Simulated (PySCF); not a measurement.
C$_{5}$H$_{8}$B$_{2}$

The calculation's input:

```
{"job": {"kind": "nmr", "xc": "PBE0", "basis": "pcSseg-1"}, "charge": 0, "multiplicity": 1}
B     -1.605966    -1.351958    -0.437396
C     -0.393204    -0.454215    -0.211076
B     -0.854215     1.206004    -0.020313
C      0.818352    -0.467284    -0.969976
C      1.860063     0.058907    -0.229687
C      1.367531     0.458970     1.006807
C     -0.024136     0.218095     1.061267
H     -1.645874    -2.039830    -1.383978
H     -2.473407    -1.387097     0.346326
H     -1.976489     1.432152     0.225817
H     -0.229366     1.975719    -0.642358
H      0.889334    -0.818492    -1.984660
H      2.874183     0.180834    -0.566554
H      1.947578     0.906781     1.795997
H     -0.558800     0.089403     1.987871
```

Launched as:

```sh
OMP_NUM_THREADS=1 python probes_run.py task.json out
```

Geometry: GFN2-xTB.

All numbers below come from PySCF 2.14.0, PBE0/pcSseg-1, SCF density, gas phase, non-relativistic.

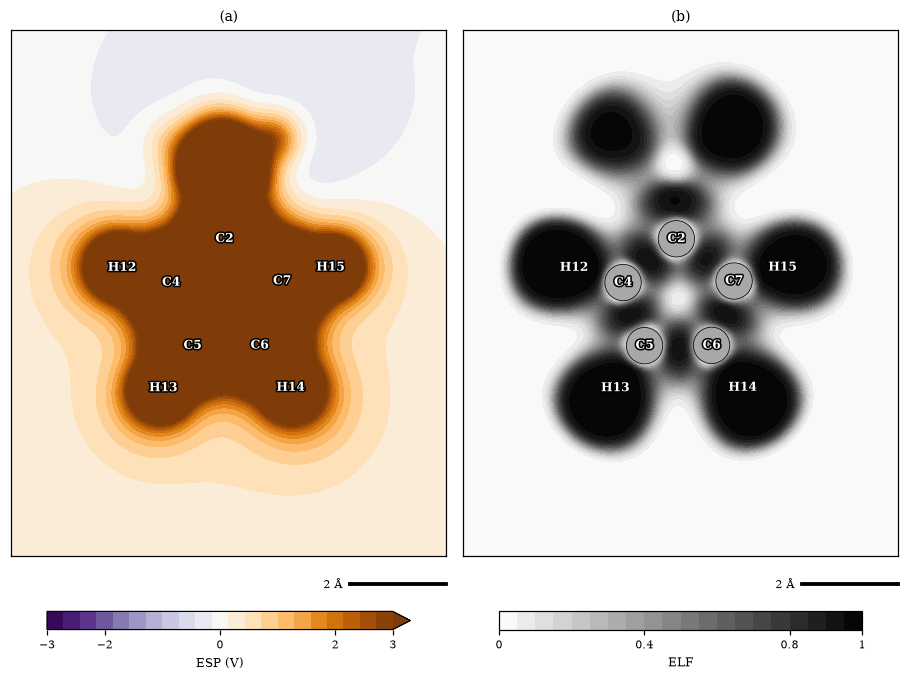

Figure 1. (a) molecular electrostatic potential; (b) electron localisation function on the plane of atoms C2, C4 and H12. Grey discs cover the atomic cores in the ELF map.

### What does the map show?

The section cuts through C and H sites. C–C (1.38 Å): the ELF peaks at about 0.95 between the atoms (a covalent bond). C–H (1.08 Å): the ELF climbs to about 1 towards the hydrogen, as it does in any bond to H; a covalent bond by its length. C–C (1.43 Å): the ELF peaks at about 0.95 between the atoms: localised, covalent bonding. C–C (1.49 Å): the ELF peaks at about 0.90 between the atoms (a covalent bond). In this plane, outside the dense part of the molecule, the potential is most negative (−0.3 V) near H9, which lies off the plane.

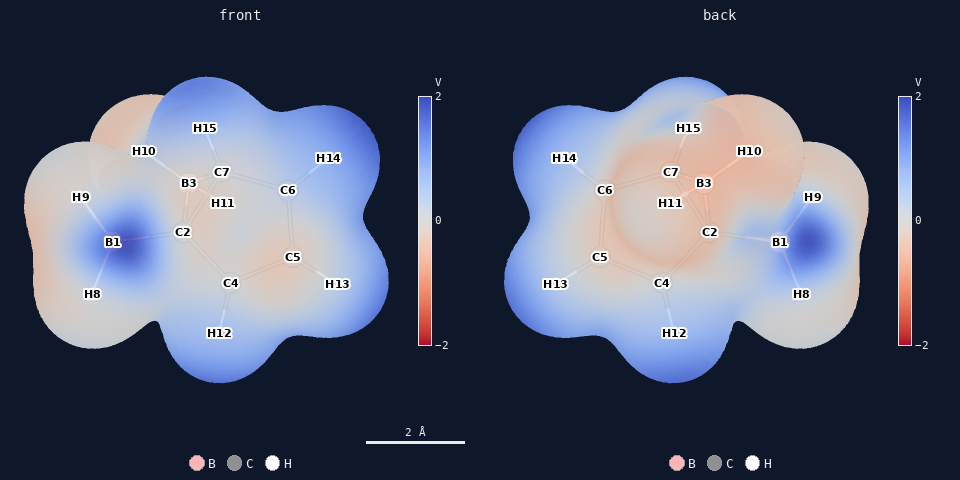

Figure 2. The electrostatic potential painted on the density surface at 0.004 e/bohr³, seen from the front and from behind; red is negative and blue positive.

### Which sites attract a positive test charge, and which a negative one?

A positive charge is drawn to the negative regions and a negative charge to the positive ones. The most negative region (about −0.6 V) lies over H10, the most positive (about +1.8 V) over B1.

### How polar is the molecule by this calculation?

Its dipole moment is 2.24 D.

The PBE0/pcSseg-1 NMR shielding run behind this (15 atoms in its input) took 40 s of wall time on one thread of Arm Neoverse N1, with a peak memory of 0.73 GiB. The host was shared with other jobs.
